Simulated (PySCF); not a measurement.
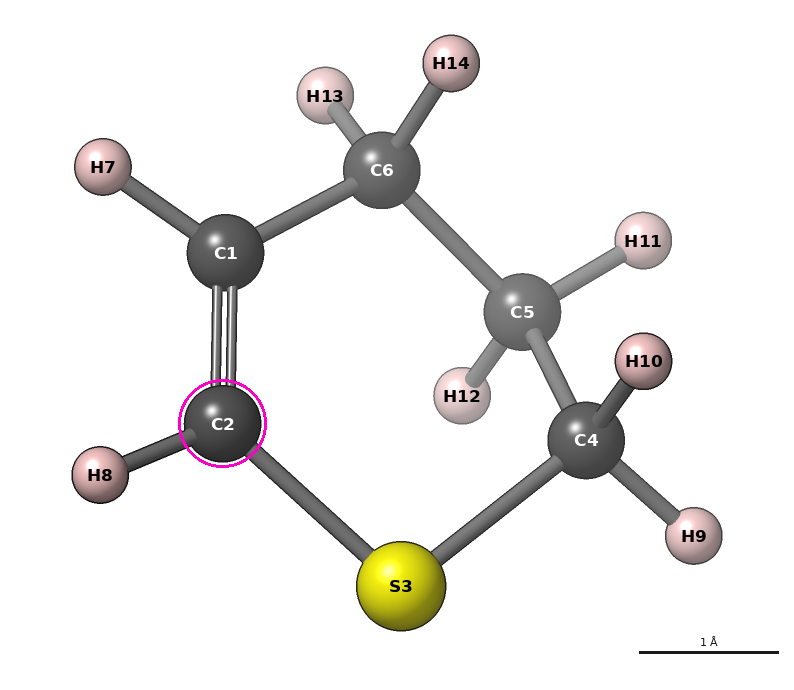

Orthographic view. Depth is shown by fading: the farther an atom, the more it takes the colour of the background. Computed geometry: PBE0-D3(BJ)/def2-SVP optimisation. No frequency run is at hand to confirm it as a minimum.

**Name the neighbours of the circled atom.**

The circled atom is C2; it is bonded to C1, S3, H8.

**What is the shortest path along bonds from the circled atom to H10?**

C2–S3–C4–H10, 3 bonds; through space the two are 3.09 Å apart.

**Of C4 and H10, which is nearer the viewer?**

H10; the bond to C4 points away from the viewer, so it looks shorter than its 1.10 Å.

Timing: the PBE0-D3(BJ)/def2-SVP geometry optimisation behind this (14 atoms in its input) needed 46 s of wall time on one thread (processor not recorded).
